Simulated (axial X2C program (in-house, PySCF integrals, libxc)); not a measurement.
# AtMg⁺: relativistic diatomic calculation

- system: AtMg⁺. The reference is closed-shell AtMg⁺; the roots are vertical excitation energies. The distance is the PBE0 minimum at charge 1.
- method: EOM-EE-CCSD, two-component X2C with atomic mean-field Coulomb and Gaunt terms, At dyall-acv3z, Mg dyall-acv3z (cores contracted) (axial X2C program (in-house, PySCF integrals, libxc))

Results in brief:

- outcome: converged
- HF energy of the reference AtMg⁺: −23078.09987 hartree
- MP2 energy of the reference AtMg⁺: −23078.72455 hartree
- CCSD energy of the reference AtMg⁺ (with the MP2 share of the virtual spinors left out of the coupled-cluster step): −23078.68678 hartree
- CCSD(T) energy of the reference AtMg⁺: −23078.69474 hartree
- T1 diagnostic (spinor form; for a closed shell √2 times the usual value): 0.013
- hardware: 1 thread of AMD EPYC (Zen 4), 64 GiB of memory available, shared host
- wall time: 50 s
- peak memory: 1.1 GiB

Input file:
```
{"zs": [85, 12], "q": 1, "bas": ["dyall-acv3z", "dyall-acv3z"], "r0": 2.86, "eom": "ee", "thr": -2.0, "nmax": 88}
```

The line is the task of a batch: nuclear charges, charge, bases, a first guess of the distance and further settings. This report covers the levels named above. The log is that of the reference distance 2.606 Å.

The run was one of a batch that the task file lists, launched with:
```bash
python <driver script> task.json out
```

Output:
```
two-component X2C + atomic mean field  HF
basis functions 264  fitting functions 1257  grid points 5083
iter        total energy     max residual
   1     -23078.065929026     1.16e+00
   2     -23078.099130253     1.24e-02
   3     -23078.099746327     1.87e-02
   4     -23078.099843059     3.19e-03
   5     -23078.099862980     1.05e-03
   6     -23078.099867226     7.87e-04
   7     -23078.099867814     1.57e-04
   8     -23078.099867894     5.90e-05
   9     -23078.099867903     4.10e-05
  10     -23078.099867905     4.77e-06
  11     -23078.099867905     2.20e-06
  12     -23078.099867905     7.67e-07
converged
one-electron -31882.95452261  Coulomb 9051.54746211  exact exchange -430.82363251  xc functional 0.00000000  nuclear repulsion 207.12231586  atomic mean-field constant -22.99149076
correlated 18  virtual 342  natural virtual 84  E(MP2) -0.624678470  MP2 remainder -0.145936204
iter   CCSD correlation   residual
   1     -0.427975274   1.27e-01
   2     -0.439844432   4.26e-02
   3     -0.441093238   1.58e-02
   4     -0.440943529   5.87e-03
   5     -0.440965853   2.06e-03
   6     -0.440978582   6.66e-04
   7     -0.440977530   3.05e-04
   8     -0.440979588   1.42e-04
   9     -0.440977965   5.51e-05
  10     -0.440978032   1.80e-05
  11     -0.440977835   6.09e-06
  12     -0.440977856   2.27e-06
  13     -0.440977850   9.73e-07
(T) -0.007956062981059655  T1 0.0128  D1 0.0222  max T2 0.079
EOM-EE-CCSD roots
2*Omega      energy/Eh   energy/eV  one-particle weight
    0       0.08265595      2.2492      0.967
    0       0.11642888      3.1682      0.908
    0       0.16837168      4.5816      0.930
    0       0.18683201      5.0840      0.917
    0       0.18716532      5.0930      0.929
    2       0.06272110      1.7067      0.925
    2       0.08381307      2.2807      0.966
    2       0.16688072      4.5411      0.923
    2       0.18886727      5.1393      0.923
    4       0.06035475      1.6423      0.928
    4       0.17156264      4.6685      0.918
    4       0.19976044      5.4358      0.945
    6       0.17249045      4.6937      0.924
```

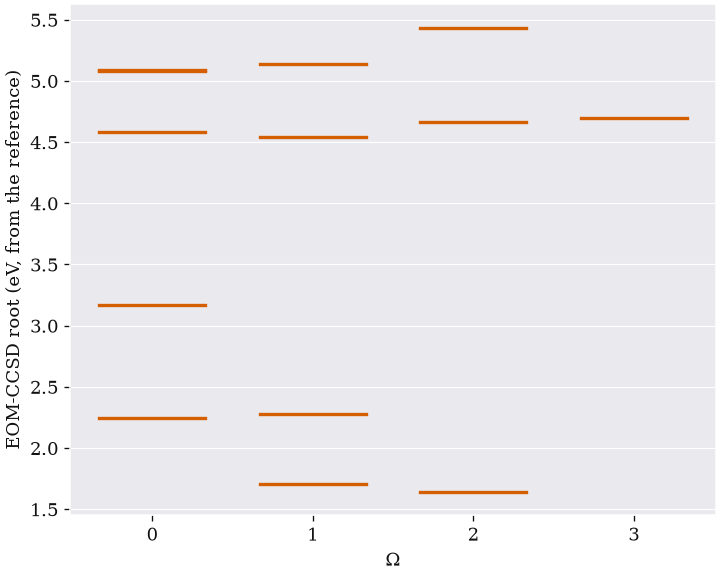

**Figure 1.** EOM-CCSD roots by Ω at 2.61 Å. The lowest has Ω = 2 and lies at 1.642 eV, with one-particle weight 0.93.
